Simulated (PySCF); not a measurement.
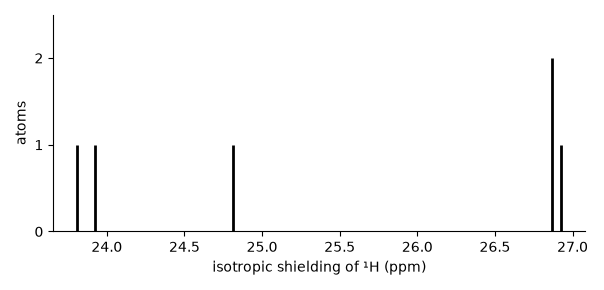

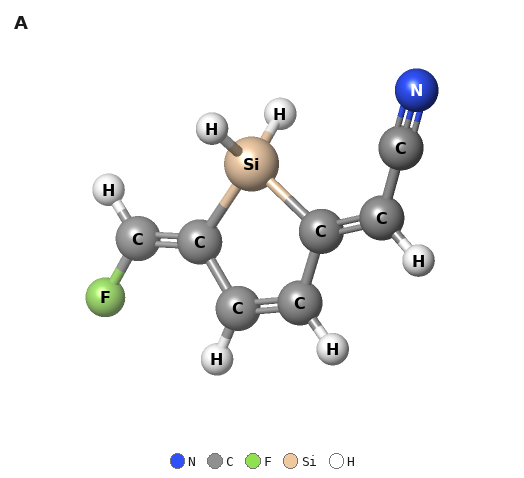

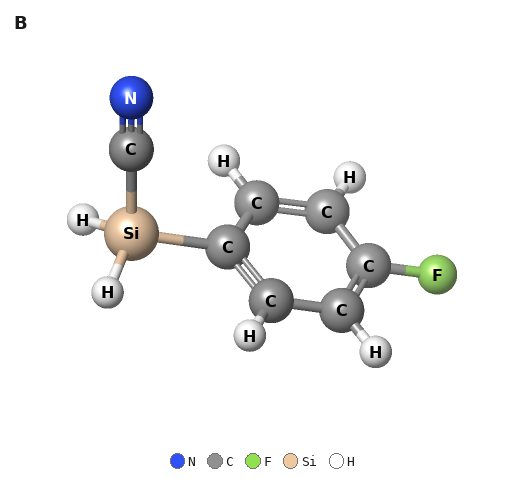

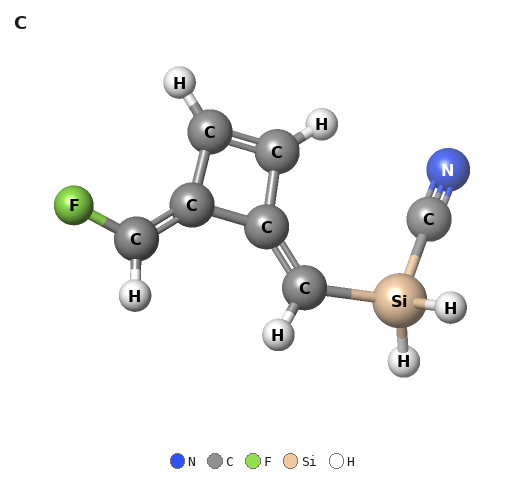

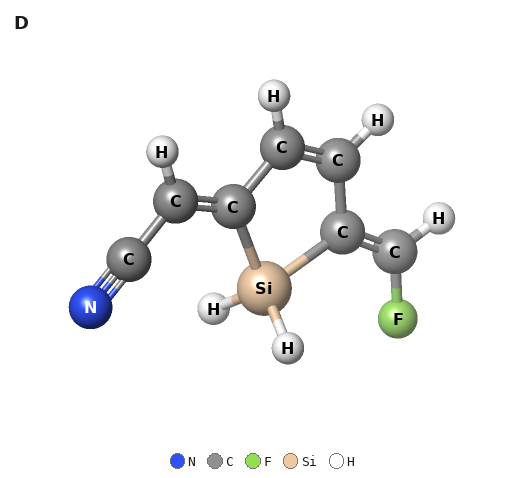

The sticks are computed shieldings of one of the molecules, for one fixed geometry (GFN2-xTB) with near-equal lines merged to their mean. Low shielding means a high chemical shift. Method: GIAO PBE0/pcSseg-1 NMR shielding, non-relativistic, gas phase (PySCF 2.14.0).

Match the spectrum to a structure.

Answer. C, `N#C[SiH2]/C=C1C=CC\1=C/F`. Its 6 H atoms give lines at 23.81, 23.92, 24.81, 26.87 (2 atoms), 26.93 ppm.

The geometry is semi-empirical. Around Si such bond lengths and angles can be off by a tenth of an ångström or more and by several degrees, and values that hang on the shape move with them.

Time and hardware: 4 timed runs behind this (PBE0/pcSseg-1 NMR shielding; inputs of 16 atoms) took 70 to 78 s of wall time each, on one thread of Arm Neoverse N1. The hosts were shared with other jobs, which can slow a run.
